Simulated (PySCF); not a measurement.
Run report: C$_{5}$H$_{7}$NO, NMR shielding calculation

The run: NMR shielding calculation of C$_{5}$H$_{7}$NO. Method and program: GIAO revPBE/pcSseg-1 NMR shielding, non-relativistic, gas phase (PySCF 2.14.0).

The geometry comes from this level: GFN2-xTB. It belongs to a series of runs on one base structure; here: revPBE/pcSseg-1; level_shift 0.3. Figures and captions count atoms from 1; the log counts them from 0 in places.

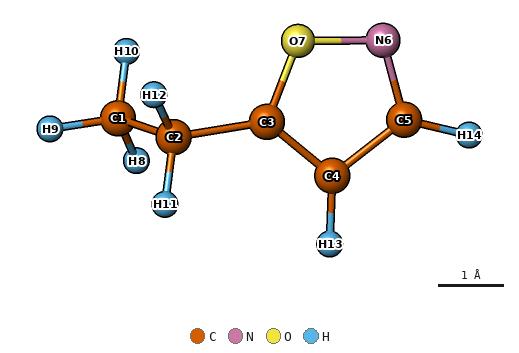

Fig. 1: The structure as given in the input (ball-and-stick view, seen at a tilt; atoms are numbered from 1 in the order of the input). Bond lengths as drawn: C–C 1.37 to 1.53 Å, C–H 1.07 to 1.09 Å, C–N 1.30 Å, C–O 1.34 Å and N–O 1.35 Å.

### The input
```
{"job": {"kind": "nmr", "xc": "revPBE", "basis": "pcSseg-1", "pop": false, "scf": {"level_shift": 0.3}}, "charge": 0, "multiplicity": 1}
C     -1.901713     0.460922     0.504500
C     -1.104086    -0.525392    -0.352204
C      0.356173    -0.365376    -0.121183
C      1.319680     0.358617    -0.768651
C      2.487468     0.104069    -0.017714
N      2.233288    -0.694858     0.979777
O      0.915006    -0.991276     0.925363
H     -1.635562     1.484298     0.250726
H     -2.966755     0.324744     0.336280
H     -1.692785     0.300246     1.559040
H     -1.316256    -0.353687    -1.408130
H     -1.391031    -1.545911    -0.093939
H      1.215639     0.969472    -1.640045
H      3.480256     0.473661    -0.175986
```

The first line tells a small driver script what to run in PySCF; the rest is the geometry in Å.

Machine: 1 CPU thread, shared host.

Run as:
```bash
OMP_NUM_THREADS=1 python <driver script> task.json out
```

### Log
```
final grid: 115848 points
cycle   1  E = -324.4843392046  dE =  9.588e-01  |g| = 5.108e-01  |ddm| = 3.413e+00
cycle   2  E = -324.5006399600  dE = -1.630e-02  |g| = 5.282e-01  |ddm| = 7.046e-01
cycle   3  E = -324.5452276897  dE = -4.459e-02  |g| = 1.158e-01  |ddm| = 2.385e-01
cycle   4  E = -324.5478642813  dE = -2.637e-03  |g| = 4.574e-02  |ddm| = 9.323e-02
cycle   5  E = -324.5482580914  dE = -3.938e-04  |g| = 7.182e-03  |ddm| = 3.661e-02
cycle   6  E = -324.5482698806  dE = -1.179e-05  |g| = 4.833e-03  |ddm| = 1.135e-02
cycle   7  E = -324.5482739838  dE = -4.103e-06  |g| = 2.396e-03  |ddm| = 3.598e-03
cycle   8  E = -324.5482749767  dE = -9.929e-07  |g| = 8.637e-04  |ddm| = 1.583e-03
cycle   9  E = -324.5482751298  dE = -1.530e-07  |g| = 1.930e-04  |ddm| = 6.898e-04
cycle  10  E = -324.5482751401  dE = -1.038e-08  |g| = 4.964e-05  |ddm| = 2.388e-04
cycle  11  E = -324.5482751413  dE = -1.211e-09  |g| = 1.854e-05  |ddm| = 9.794e-05
cycle  12  E = -324.5482751416  dE = -2.312e-10  |g| = 8.935e-06  |ddm| = 4.543e-05
level shift removed, Fock matrix diagonalised once more
converged SCF energy = -324.5482751416

GIAO shielding tensors (ppm)
atom      isotropic    diamagn.    paramagn.     s11        s22        s33       span
  0 C      163.280     246.273     -82.993    151.236    156.509    182.095     30.859
  1 C      156.208     246.179     -89.970    141.829    159.042    167.755     25.926
  2 C        6.885     257.254    -250.369    -68.526     -9.927     99.108    167.634
  3 C       78.841     254.089    -175.247      7.694     82.158    146.672    138.978
  4 C       36.055     251.416    -215.360    -64.346     47.221    125.291    189.637
  5 N     -142.235     318.616    -460.851   -362.726   -120.100     56.122    418.848
  6 O      -71.913     400.150    -472.063   -178.858   -164.071    127.191    306.049
  7 H       30.665      30.456       0.210     26.627     29.626     35.744      9.117
  8 H       30.392      28.262       2.130     26.666     27.211     37.300     10.635
  9 H       30.327      30.170       0.157     25.907     29.639     35.435      9.528
 10 H       28.849      30.731      -1.882     24.395     28.189     33.964      9.569
 11 H       28.701      29.659      -0.958     24.922     27.501     33.681      8.759
 12 H       25.749      33.573      -7.824     23.845     25.136     28.264      4.419
 13 H       23.814      29.703      -5.890     22.777     22.912     25.751      2.975
```

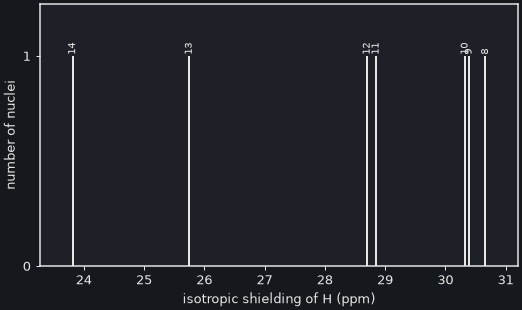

Fig. 2: Isotropic shieldings of the hydrogen nuclei in this fixed geometry, labelled by atom number; shielding grows to the right, so chemical shift grows to the left. The least shielded is H14 (23.8 ppm), the most shielded H8 (30.7 ppm).

### Key numbers

| quantity | value |
| --- | --- |
| outcome | converged |
| total energy | −324.548275 hartree |
| HOMO | −6.20 eV |
| LUMO | −1.10 eV |
| dipole moment | 3.10 D |
| isotropic shielding, C | 6.9 to 163.3 ppm |
| isotropic shielding, N | −142.2 ppm |
| isotropic shielding, O | −71.9 ppm |
| isotropic shielding, H | 23.8 to 30.7 ppm |
| wall time | 25 s |
| peak memory | 0.67 GiB |

Settings chosen away from the usual ones: revPBE/pcSseg-1; level_shift 0.3.

Hardware used: one thread of Arm Neoverse V1. The machine was shared with other jobs.
